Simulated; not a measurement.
## GaN (F-43m): Be_Ga, q = 0

One charge state (0) of a substitutional impurity in GaN (F-43m), run in a cell of 54 host atoms with 1 Ga taken out and 1 Be put in.

Method: plane-wave PAW DFT, r2SCAN; relaxation of all atoms of a supercell; PAW set soft_1.

## 1. Starting point

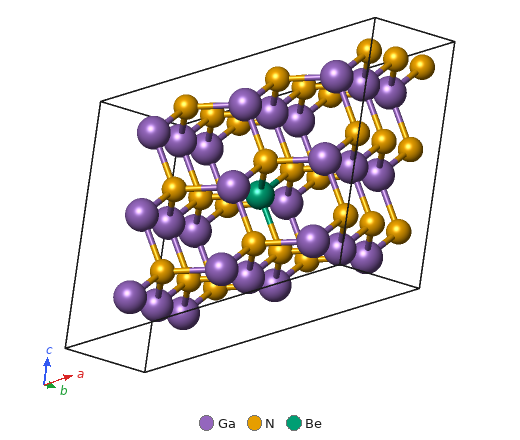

The starting structure, seen slightly off an axis (gallium purple, nitrogen orange, beryllium teal).

The cell holds 54 atoms: 26 Ga, 27 N and 1 Be. Its edges and angles: a = 9.542 Å, b = 9.542 Å, c = 9.542 Å, α = 60.0°, β = 60.0°, γ = 60.0°. It derives from GaN (space group F-43m). Nearest the centre at fractional (0.333, 0.667, 0.667): Be35 at 0.00 Å, N30 at 1.95 Å, N18 at 1.95 Å, N34 at 1.95 Å, N36 at 1.95 Å, Ga33 at 3.18 Å, Ga17 at 3.18 Å, Ga29 at 3.18 Å.

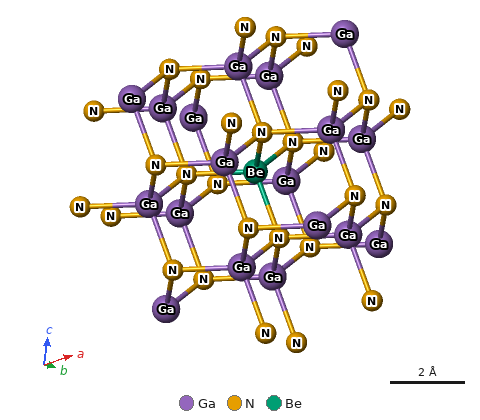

The atoms within 5 Å of the centre.

Coordinates:

```xyz
54
Lattice="0.0000 6.7473 6.7473 6.7473 0.0000 6.7473 6.7473 6.7473 0.0000" Properties=species:S:1:pos:R:3 pbc="T T T"
Ga    0.0000    0.0000    0.0000
N     1.1245    1.1245    1.1245
Ga    2.2491    2.2491    0.0000
N     3.3736    3.3736    1.1245
Ga    4.4982    4.4982    0.0000
N     5.6227    5.6227    1.1245
Ga    2.2491    0.0000    2.2491
N     3.3736    1.1245    3.3736
Ga    4.4982    2.2491    2.2491
N     5.6227    3.3736    3.3736
Ga    6.7473    4.4982    2.2491
N     7.8718    5.6227    3.3736
Ga    4.4982    0.0000    4.4982
N     5.6227    1.1245    5.6227
Ga    6.7473    2.2491    4.4982
N     7.8718    3.3736    5.6227
Ga    8.9964    4.4982    4.4982
N    10.1209    5.6227    5.6227
Ga    0.0000    2.2491    2.2491
N     1.1245    3.3736    3.3736
Ga    2.2491    4.4982    2.2491
N     3.3736    5.6227    3.3736
Ga    4.4982    6.7473    2.2491
N     5.6227    7.8718    3.3736
Ga    2.2491    2.2491    4.4982
N     3.3736    3.3736    5.6227
Ga    4.4982    4.4982    4.4982
N     5.6227    5.6227    5.6227
Ga    6.7473    6.7473    4.4982
N     7.8718    7.8718    5.6227
Ga    4.4982    2.2491    6.7473
N     5.6227    3.3736    7.8718
Ga    6.7473    4.4982    6.7473
N     7.8718    5.6227    7.8718
Be    8.9964    6.7473    6.7473
N    10.1209    7.8718    7.8718
Ga    0.0000    4.4982    4.4982
N     1.1245    5.6227    5.6227
Ga    2.2491    6.7473    4.4982
N     3.3736    7.8718    5.6227
Ga    4.4982    8.9964    4.4982
N     5.6227   10.1209    5.6227
Ga    2.2491    4.4982    6.7473
N     3.3736    5.6227    7.8718
Ga    4.4982    6.7473    6.7473
N     5.6227    7.8718    7.8718
Ga    6.7473    8.9964    6.7473
N     7.8718   10.1209    7.8718
Ga    4.4982    4.4982    8.9964
N     5.6227    5.6227   10.1209
Ga    6.7473    6.7473    8.9964
N     7.8718    7.8718   10.1209
Ga    8.9964    8.9964    8.9964
N    10.1209   10.1209   10.1209
```

Known beforehand: the electronic dielectric constant, 6.00, and the static one, 10.56, computed on the host (DFPT, PBEsol, on the r2SCAN cell), and a cell off the functional's own equilibrium shifts the ionic part.

The cell's shortest repeat is 9.5 Å.

The total moment is held at 1 μB.

## 2. Geometry, r2SCAN

Each atom starts 0.05 Å or so off its site in a random direction: a symmetric start keeps its symmetry, and would miss off-centre moves and Jahn–Teller distortions. Forces are taken on a 2×2×2 shifted mesh. The electron count is odd, so at least one spin is unpaired; this run locks the moment at 1 μB.

q0_M1.relax/input.yaml

```yaml
crystal:
  lattice:
    - [0.0, 2.24909694, 2.24909694]
    - [2.24909694, 0.0, 2.24909694]
    - [2.24909694, 2.24909694, 0.0]
  atoms:
    - { symbol: Ga, position: [0.0, 0.0, 0.0] }
    - { symbol: "N", position: [0.25, 0.25, 0.25] }
  supercell: [3, 3, 3]
  defects: [{ substitution: { at: 34, symbol: Be } }]
basis:
  ecutwfc: 500
  xc_grid: 2
hamiltonian:
  xc: r2scan
  pseudopotentials: { kind: paw, paw: { folder: soft_1 } }
kpoints:
  mp_grid: { grid: [2, 2, 2], shift: [0.5, 0.5, 0.5] }
magnetization:
  spin_polarized: true
  initial_magnetization: 1
  spin_locking: { lock_magnetization: hard }
scf:
  occupations: { method: fixed }
  max_iter: 100
output:
  forces: true
  charged_corrections:
    epsilon: 6.0
    static_epsilon: 10.56
    defect_position: [0.333333, 0.666667, 0.666667]
relax:
  f_tol: 0.02
  max_steps: 60
  random_displacement: { amplitude: 0.05, seed: 3727 }
checkpoint:
  write: "../q0_M1.relax.run"
  compress: false
  write_wavefunctions: false
  write_every: 100000
```

The run is started by

```console
$ dft run input.yaml --threads 8 --pin off --max-ram 18841MiB --backend cpu --events-out ev --progress --plain --runs-dir out
```

Numbers of over 12 decimals in the logs are rounded to 6 here.

What it wrote:

```text
[... repeated set-up lines and file paths are left out, and long positions are rounded to six places ...]
Warning: This run holds its total moment fixed (magnetization.spin_locking.lock_magnetization: hard) and mixes its density by anderson or broyden (scf.mixing.algorithm, typed or taken by auto). [...]
Engine: dft, aarch64-unknown-linux-gnu
Pseudopotentials: kind: paw
Pseudopotential: Ga, paw, valence charge 13, recommended cutoff 500 eV (meta_gga), soft_1/Ga.paw
Pseudopotential: N, paw, valence charge 5, recommended cutoff 500 eV (meta_gga), soft_1/N.paw
Pseudopotential: Be, paw, valence charge 2, recommended cutoff 500 eV (meta_gga), soft_1/Be.paw
Functional definition: r2SCAN
  parameter k0 = 0.174
  parameter k1 = 0.065
  parameter a1 = 4.9479
  exchange = r2scan_x(k0 = k0, k1 = k1, a1 = a1)
  correlation = r2scan_c
Crystal: 54 atoms, lattice volume = 614.353 Å³
Basis set: ecut = 500 eV, 15593 PW (Γ), exchange–correlation on 144×144×144 points (8 copies of the dense FFT grid, shifted against one another)
Bands: 292, of which v1, the nominal top of the filled ones, is band 238 counted from 1 (237 counted from 0)
Symmetry: 1 space group operations
k-points: 4 of 8 (time reversal used)
Non-local potential: Ga, projectors of the file, l = 0: 2, l = 1: 2, l = 2: 3, l = 3: 1
Non-local potential: N, projectors of the file, l = 0: 2, l = 1: 2, l = 2: 1
Non-local potential: Be, projectors of the file, l = 0: 2, l = 1: 2, l = 2: 1
PAW form: soft (Blöchl's): semilocal exchange-correlation on the pseudo side does not see the compensation charge
PAW frozen core: Ga, regenerated for the run's functional (the file was generated under x = pbe(κ = 0.804, μ = 0.219515), c = pbe(β = 0.066725))
PAW frozen core: N, regenerated for the run's functional (the file was generated under x = pbe(κ = 0.804, μ = 0.219515), c = pbe(β = 0.066725))
PAW frozen core: Be, regenerated for the run's functional (the file was generated under x = pbe(κ = 0.804, μ = 0.219515), c = pbe(β = 0.066725))
PAW one-centre angular grid: Ga, 590 points (default); XC on 160 Gauss nodes
PAW one-centre angular grid: N, 302 points (default); XC on 160 Gauss nodes
PAW one-centre angular grid: Be, 302 points (default); XC on 224 Gauss nodes
Initial density: superposition of atomic densities (chi_scale 0.1, normalization cell, long waves kept (reshape's long-wave potential 0.13 eV rms))
Starting moments: Σ|m| = 1 μB on 54 of 54 sites
Initial wavefunctions: pseudopotential atomic-orbital guess
Functional: x = r2scan, c = r2scan; τ floored in thin density (d = 2e-4 eV/Å³)
SCF iter   1: F=—  HF=-109074.659266 eV  |F-HF|=—  |Δ(HF+E_count)|=         —  Δρ=5.74e-2 (↑5.68e-2 ↓5.74e-2)  dr2=6.37e1  dr2_τ=1.85e0  dr2_m=4.32e-2  M=1.000 μB ∫|m|=1.034 μB  β_m=1.20  ethr=3.10e-3  ⟨swp⟩=4.0  Hψ=6178  notcnv=0  defer=394
preconditioner: auto → Resta (q_TF=auto, 2.614 Å⁻¹)  ε∞=4.4  [insulator: Δε(μ)=0.064 eV  Ē_g=17.832 eV  n_scr=168 (ndim 8)  ℏωp=32.7 eV  f_vac=0.000  ε∞_Penn≈4.4]
spin=Collinear: Resta preconditioning applied to the charge; magnetization (m = ρ↑ − ρ↓) channel mixes plain (no charge-response kernel on spin).
SCF iter   2: F=—  HF=-109064.135652 eV  |F-HF|=—  |Δ(HF+E_count)|=    1.05e1  Δρ=3.67e-2 (↑3.67e-2 ↓3.60e-2)  dr2=2.29e1  dr2_τ=9.28e-2  dr2_m=1.22e-3  M=1.000 μB ∫|m|=1.201 μB  β_m=1.20  ethr=3.10e-3  ⟨swp⟩=2.0  Hψ=4436  notcnv=0  defer=405  κ⁻¹=1.0e0(r=1)
SCF iter   3: F=—  HF=-109062.413338 eV  |F-HF|=—  |Δ(HF+E_count)|=    1.72e0  Δρ=1.69e-2 (↑1.64e-2 ↓1.69e-2)  dr2=3.70e0  dr2_τ=2.22e-2  dr2_m=2.07e-3  M=1.000 μB ∫|m|=1.270 μB  β_m=1.20  ethr=3.10e-3  ⟨swp⟩=2.0  Hψ=3847  notcnv=0  defer=405  κ⁻¹=7.7e-2(r=2)
SCF iter   4: F=—  HF=-109062.396419 eV  |F-HF|=—  |Δ(HF+E_count)|=   1.69e-2  Δρ=9.25e-3 (↑9.25e-3 ↓9.07e-3)  dr2=1.15e0  dr2_τ=1.14e-2  dr2_m=3.49e-4  M=1.000 μB ∫|m|=1.246 μB  β_m=1.20  ethr=7.80e-4  ⟨swp⟩=2.0  Hψ=2259  notcnv=0  defer=416  κ⁻¹=1.1e-2(r=3)
SCF iter   5: F=—  HF=-109062.338201 eV  |F-HF|=—  |Δ(HF+E_count)|=   5.82e-2  Δρ=2.35e-3 (↑2.35e-3 ↓2.08e-3)  dr2=6.38e-2  dr2_τ=4.85e-4  dr2_m=7.01e-4  M=1.000 μB ∫|m|=1.233 μB  β_m=1.20  ethr=2.43e-4  ⟨swp⟩=2.5  Hψ=3202  notcnv=0  defer=418  κ⁻¹=4.1e-4(r=4)
SCF iter   6: F=—  HF=-109062.366885 eV  |F-HF|=—  |Δ(HF+E_count)|=   2.87e-2  Δρ=1.80e-3 (↑1.55e-3 ↓1.80e-3)  dr2=2.85e-2  dr2_τ=1.90e-4  dr2_m=2.23e-4  M=1.000 μB ∫|m|=1.241 μB  β_m=1.20  ethr=1.34e-5  ⟨swp⟩=2.1  Hψ=3355  notcnv=0  defer=420  κ⁻¹=2.9e-4(r=5)
SCF iter   7: F=—  HF=-109062.385945 eV  |F-HF|=—  |Δ(HF+E_count)|=   1.91e-2  Δρ=9.16e-4 (↑9.16e-4 ↓8.34e-4)  dr2=8.80e-3  dr2_τ=5.57e-5  dr2_m=6.58e-5  M=1.000 μB ∫|m|=1.243 μB  β_m=1.20  ethr=6.00e-6  ⟨swp⟩=3.0  Hψ=3851  notcnv=0  defer=420  κ⁻¹=1.0e-4(r=6)
SCF iter   8: F=—  HF=-109062.389330 eV  |F-HF|=—  |Δ(HF+E_count)|=   3.39e-3  Δρ=2.16e-4 (↑1.68e-4 ↓2.16e-4)  dr2=4.88e-4  dr2_τ=1.36e-5  dr2_m=5.01e-5  M=1.000 μB ∫|m|=1.239 μB  β_m=1.20  ethr=1.85e-6  ⟨swp⟩=2.0  Hψ=3865  notcnv=0  defer=420  κ⁻¹=2.4e-5(r=7)
SCF iter   9: F=—  HF=-109062.389295 eV  |F-HF|=—  |Δ(HF+E_count)|=   3.43e-5  Δρ=1.17e-4 (↑1.12e-4 ↓1.17e-4)  dr2=1.05e-4  dr2_τ=1.57e-6  dr2_m=9.98e-7  M=1.000 μB ∫|m|=1.240 μB  β_m=1.20  ethr=1.03e-7  ⟨swp⟩=2.0  Hψ=3804  notcnv=0  defer=420  κ⁻¹=2.7e-6(r=8)
[...]
relax step   1: F+E_penalty+E_count = -109062.38980554 eV  Δ(F+E_penalty+E_count) = +0.000e0 eV  max|allowed force component| = 1.657e0 eV/Å  Δτ_max = 0.0000 Å  (12 SCF iters, dr2 threshold 1.00e-5 eV, accepted)
[...]
relax step   2: F+E_penalty+E_count = -109063.53838252 eV  Δ(F+E_penalty+E_count) = -1.149e0 eV  max|allowed force component| = 7.378e-1 eV/Å  Δτ_max = 0.1057 Å  (8 SCF iters, dr2 threshold 1.00e-4 eV, accepted)
relax step   3: F+E_penalty+E_count = -109063.86942620 eV  Δ(F+E_penalty+E_count) = -3.310e-1 eV  max|allowed force component| = 1.090e-1 eV/Å  Δτ_max = 0.0496 Å  (8 SCF iters, dr2 threshold 3.40e-5 eV, accepted)
relax step   4: F+E_penalty+E_count = -109063.87153019 eV  Δ(F+E_penalty+E_count) = -2.104e-3 eV  max|allowed force component| = 2.498e-2 eV/Å  Δτ_max = 0.0054 Å  (8 SCF iters, dr2 threshold 7.42e-7 eV, accepted)
[...]
relax step   5: F+E_penalty+E_count = -109063.87168466 eV  Δ(F+E_penalty+E_count) = -1.545e-4 eV  max|allowed force component| = 1.310e-2 eV/Å  Δτ_max = 0.0014 Å  (7 SCF iters, accepted)
NSCF: frozen V_eff on 4 k-points
the band table was solved once a step of the walk had ended and its energy, with any forces and stress, was formed, with the checks that follow a solve (9205 applications of the Hamiltonian). They found nothing against the state; [...]
iter 1 solved again at ethr=1.26e-12 eV; its pass at ethr=3.10e-3 eV (dr2=5.99e-9 eV) is discarded
SCF iter   1: F=—  HF=-109063.871685 eV  |F-HF|=—  |Δ(HF+E_count)|=         —  Δρ=6.07e-7 (↑5.42e-7 ↓6.07e-7)  dr2=6.01e-9  dr2_τ=6.80e-11  dr2_m=2.89e-10  M=1.000 μB ∫|m|=1.247 μB  β_m=1.20  ethr=1.26e-12  ⟨swp⟩=2.0  Hψ=8264  notcnv=0
SCF iter   2: F=-109063.871685 eV  HF=-109063.871685 eV  |F-HF|=4.66e-9  |Δ(HF+E_count)|=   4.25e-9  Δρ=3.73e-7 (↑3.73e-7 ↓3.71e-7)  dr2=2.71e-9  dr2_τ=2.17e-11  dr2_m=1.35e-11  M=1.000 μB ∫|m|=1.247 μB  ethr=1.26e-12  ⟨swp⟩=2.0  Hψ=4268  notcnv=0
SCF 6 converged in 2 iterations: F = -109063.871685 eV  dr2 = 2.71e-9
NSCF: frozen V_eff on 4 k-points
the band table was solved once a step of the walk had ended and its energy, with any forces and stress, was formed, with the checks that follow a solve (7051 applications of the Hamiltonian). They found nothing against the state; [...]
SCF converged after 2 iterations
Stability not checked: this state was not tested for a lower state beside it, because the mixer in use, unlike msr1, does not test its closes by its own steps (another_mixer; see scf.mixing.algorithm and scf.lower_state_search)
Magnetization: 1.0000 μB (238.0000 up, 237.0000 down)
Absolute magnetization: 1.2471 μB (∫|ρ↑−ρ↓|, with the PAW one-centre terms)
Spin contamination: 0.0013 ħ² per cell (⟨S²⟩ above its minimum at these occupations)
Per-site moments (μB) at R_I (Å): [(0.000628399, 0.803029), (0.020010, 0.803157), (0.000653387, 0.801780), [... 51 left out ...]
Free energy (F): -109063.871685 eV
Harris-Foulkes:  -109063.871685 eV  (|F-HF|=4.66e-9)
Internal energy: -109063.871685 eV  (E = F + TS)
E sigma→0 (E₀):  -109063.871685 eV
Fermi energy:    9.177034 (↑ 9.092670, ↓ 9.177034) eV
--- Per-component energies (eV) ---
  E_band       = -497.617176
  E_kinetic    = 6386.385225
  E_local      = -37740.246345  (includes V_loc(G=0)·N_el)
  E_nonlocal   = -1342.847505
  E_hartree    = 23752.202921
  E_xc         = -3085.652489
  E_vxc        = -3739.821335  (∫ρ·V_xc dr)
  E_paw        = -55862.036012  (= ΣΔE_a)
  E_vpaw       = -11769.983603  (= ΣTr[D̂ρ^β])
  E_aug_tail   = 0.000424  (compensation charges beyond the density's cutoff)
  E_vtau       = 204.489836  (kinetic-family band-sum trace: ∫τ·v_τ [+ j·A + Jᵃ·Aᵃ] dr)
  E_ewald      = -41153.887928
  E_core_change = -17.789976  (= ΣΔE_core)
  E_smearing   = -0.000000  (= −TS)
  E_closure    = 0.000000  (closes the sum)
  Σ components = -109063.871685   (vs F -109063.871685, Δ=0.00e0)
--- Forces (eV/Å), atoms counted from 1 ---
  atom   1  Ga    -0.00120411     0.00117572     0.00151401
  atom   2  N      0.00052395    -0.00073617    -0.00249284
  [... 14 atoms left out ...]
  atom  17  Ga    -0.00062406     0.00075176     0.00157106
  atom  18  N      0.00088843    -0.00327634    -0.00273366
  [... 6 atoms left out ...]
  atom  25  Ga    -0.00174106    -0.00075342     0.00101097
  [... 3 atoms left out ...]
  atom  29  Ga     0.00098043    -0.00134157     0.00238239
  atom  30  N     -0.00738454     0.00340259    -0.00522971
  [... 2 atoms left out ...]
  atom  33  Ga     0.00166001     0.00260410     0.00213176
  atom  34  N     -0.00667456    -0.00695084     0.00326685
  atom  35  Be     0.01310900     0.00778481     0.00732184
  atom  36  N     -0.00640788    -0.00694450    -0.00733219
  [... 10 atoms left out ...]
  atom  47  Ga     0.00047453    -0.00039971     0.00086711
  [... 7 atoms left out ...]
  max |Σ_I F_I| component: 7.68e-3 eV/Å
--- Band table (eV; the first three rows and the last of 8) ---
  k-point 0 ↑: bands = ["-7.4908", "-7.0248", "-6.8468", "-6.8465", [... 284 left out ...] "18.5798", "18.7498", "19.3976", "19.8378"]
  k-point 1 ↑: bands = ["-7.3137", "-7.1466", "-7.0108", "-6.9124", [... 284 left out ...] "18.2824", "18.8394", "19.0155", "19.1453"]
  [... further k-points left out ...]
--- Relaxed structure (5 steps of the walk, 5 accepted, 0 SCFs on fresh bases) ---
  F+E_penalty+E_count = -109063.87168466 eV   max|allowed force component| = 1.310e-2 eV/Å
  atoms:
    - { symbol: Ga, position: [-0.000446, -0.001124, 0.000878] }
    - { symbol: N, position: [0.082437, 0.082398, 0.084379] }
    [... 14 atoms left out ...]
    - { symbol: Ga, position: [0.003447, 0.666404, 0.668459] }
    - { symbol: N, position: [0.095892, 0.744500, 0.746522] }
    [... 6 atoms left out ...]
    - { symbol: Ga, position: [0.333376, 0.336366, -0.004058] }
    [... 3 atoms left out ...]
    - { symbol: Ga, position: [0.333350, 0.336552, 0.668483] }
    - { symbol: N, position: [0.411001, 0.429725, 0.746400] }
    [... 2 atoms left out ...]
    - { symbol: Ga, position: [0.333333, 0.666402, 0.338617] }
    - { symbol: N, position: [0.411012, 0.744352, 0.431723] }
    - { symbol: Be, position: [0.334317, 0.665720, 0.668146] }
    - { symbol: N, position: [0.410820, 0.744091, 0.746111] }
    [... 10 atoms left out ...]
    - { symbol: Ga, position: [0.660854, 0.336395, 0.668456] }
    [... 7 atoms left out ...]
```

It took 5.1 min on 8 threads of Arm Neoverse V2, shared host; peak memory 8.4 GiB.

Step by step:

```tsv
step	energy less that of the first step (eV)	largest force component (eV/Å)
1	0.0000	1.6572
2	-1.1486	0.7378
3	-1.4796	0.1090
4	-1.4817	0.0250
5	-1.4819	0.0131
```

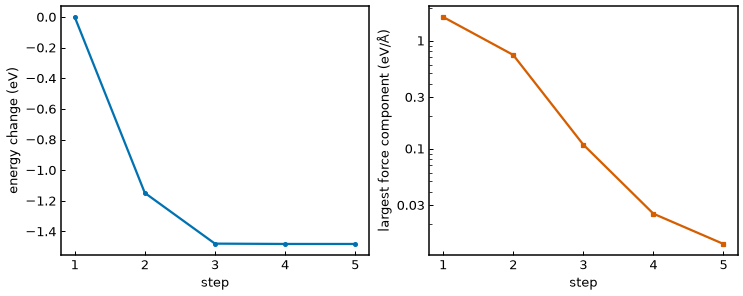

Energy and largest force along the relaxation.

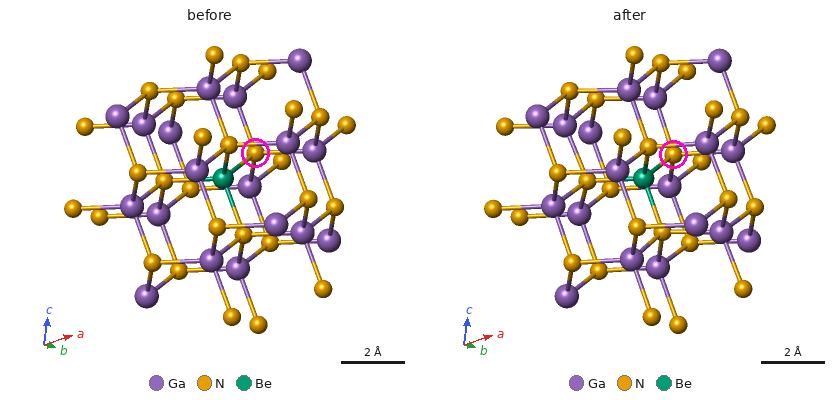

Before and after: the atoms that start within 5 Å of the centre. N36, which moves most, is ringed if it is among them.

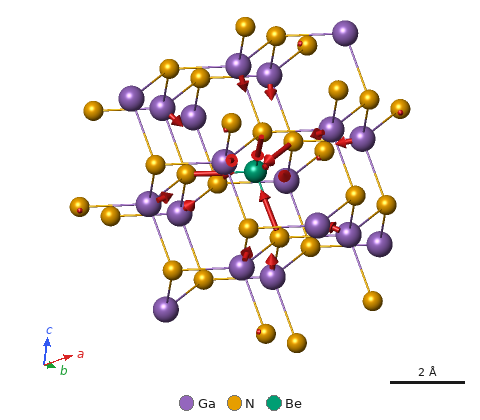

Displacements in the relaxation from the typed sites near the centre, exaggerated, the mean shift taken out; the longest in the cell stands for 0.12 Å.

The atoms that moved most (Å, from the sites as typed, ahead of the random displacement, the mean shift of all atoms taken out):

```tsv
atom	dx	dy	dz	length
N36	-0.067	-0.068	-0.068	0.117
N30	0.063	-0.065	0.061	0.109
N34	0.062	0.061	-0.065	0.109
N18	-0.062	0.059	0.059	0.104
Ga29	0.033	0.010	0.033	0.048
Ga33	0.033	0.033	0.010	0.048
Ga17	0.009	0.033	0.033	0.048
Ga5	-0.031	0.032	-0.006	0.045
```

The largest force component ends at 0.0131 eV/Å, within the tolerance of 0.02 eV/Å. The energy fell by 1.48 eV, counted from the randomly displaced start.

Neighbours of Be35 at the end:

```tsv
atom	distance (Å)
N36	1.814
N30	1.839
N34	1.842
N18	1.858
Ga53	3.120
Ga31	3.126
Ga23	3.127
Ga47	3.129
Ga51	3.131
Ga25	3.135
Ga21	3.138
Ga13	3.143
Ga29	3.144
Ga5	3.144
Ga33	3.146
Ga17	3.152
```

## 3. Results

```yaml
charge: 0
total_moment: 1.00 μB, locked in the input
energy_gained_in_the_first_finished_relaxation_of_this_state_as_set_up: 1.48 eV, from the randomly displaced start
largest_displacement_from_the_ideal_sites: 0.12 Å
neighbours_of_be35: N 1.81, N 1.84, N 1.84, N 1.86, Ga 3.12, Ga 3.13, Ga 3.13, Ga 3.13, Ga 3.13, Ga 3.14, Ga 3.14, Ga 3.14, Ga 3.14, Ga 3.14 Å
move_of_be35_off_its_site: 0.02 Å
```

At charge 0 the cell relaxes by 1.48 eV from its start (a figure that depends in part on that start) in its first finished relaxation; after the last one (r2SCAN) atoms stand up to 0.12 Å from the ideal sites. The energy fell by 1.482 eV from the randomly displaced start; against the sites as typed, N36 ends farthest off, by 0.12 Å, once the mean shift is taken out. The character of the states at the filling edge was not obtained, because no run with that analysis finished for this charge. Limits: r2SCAN makes the gap too small and tends to spread out bound carriers.

[Logs are printed without paths, hosts, clocks, repeated set-up lines and the standing remarks that a program may print on its own settings, such as how far it seeks lower states.]

[Hosts, paths, dates, database ids (printed as entryN), source tags and the programs' standing remarks are cut or masked in the printed files.]

[A defect's name tells the site on which it was built; relaxed atoms can leave that site.]

[For some hosts the program warned that the k-mesh of the response run may be too coarse for force constants and the static dielectric constant; such warnings are not shown here.]
